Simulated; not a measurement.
Consider Cr2Mo in the C11b ordering, space group I4/mmm.

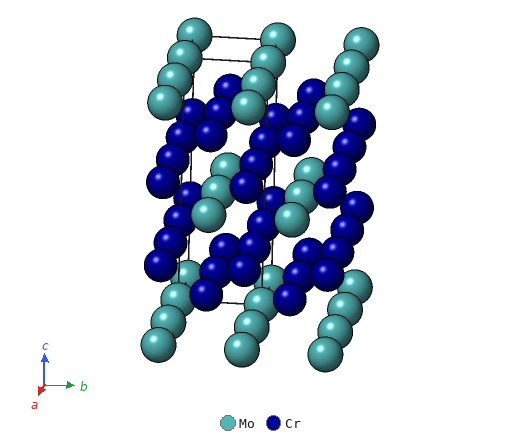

The structure (molybdenum teal, chromium blue). 3×2×1 conventional cells are drawn. Some periodic images of atoms are drawn too.

```
Mo Cr
1.0
     2.96729    0.00000    0.00000
     0.00000    2.96729    0.00000
     1.48365    1.48365    4.44523
Mo Cr
1 2
Direct
  0.00000 0.00000 0.00000
  0.67145 0.67145 0.65709
  0.32855 0.32855 0.34291
```

Level of theory: DFT PBE, scalar-relativistic, plane waves, PAW. Run with cutoff 420 eV, 9×9×9 k-mesh, Methfessel-Paxton occupations, smearing width 0.2 eV, 16×16×16 scattering mesh, 3×3×3 q-mesh. The resistivity is not converged: the component that moves most changes by 14 % between the two finest meshes at 300 K. The structure is a hand-built model.

Phonon-limited, linearised Boltzmann equation on a 16x16x16 mesh.

The structure was built from a prototype and need not be the compound's stable phase.

Give the resistivity against temperature at this level of theory.

Above the Debye range the phonon population grows as T, and so does the scattering: the resistivity is close to linear in T. The resistivity is 9.39 μΩ cm at 300 K (along x), going as T^1.1 above 200 K; 8.86 μΩ cm at 300 K (along z), going as T^1.2 above 200 K.

Table of resistivity by temperature; values in μΩ cm:

```csv
temperature (K),along x,along z
20,0.00142,0.00133
50,0.132,0.125
77,0.677,0.643
100,1.44,1.36
150,3.47,3.27
200,5.52,5.20
300,9.39,8.86
400,13.1,12.4
600,20.1,19.3
800,27.1,26.2
```

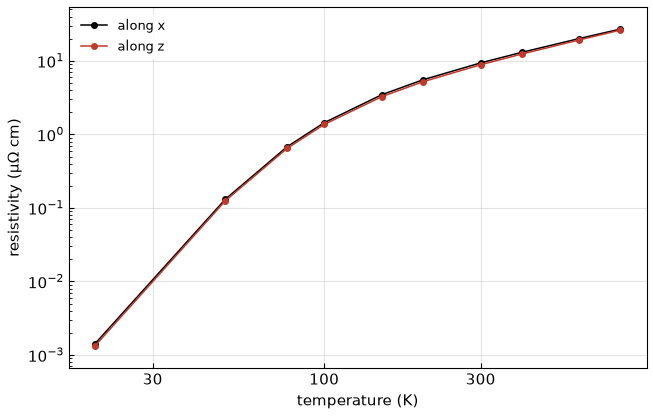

Resistivity, plotted against temperature.

Run time: 14 min on 4 threads of Intel Xeon Platinum 8375C at 2.90GHz (Ice Lake), shared host (DFPT phonons and electron-phonon coupling, PBE, Cr2Mo, 3 atoms, k-mesh 9×9×9, cutoff 420 eV, q-mesh 3×3×3, dense mesh 16×16×16).

[Logs are printed without paths, hosts, clocks, repeated set-up lines and the standing remarks that a program may print on its own settings, such as how far it seeks lower states.]

[Hosts, paths, dates, database ids (printed as entryN), source tags and the programs' standing remarks are cut or masked in the printed files.]
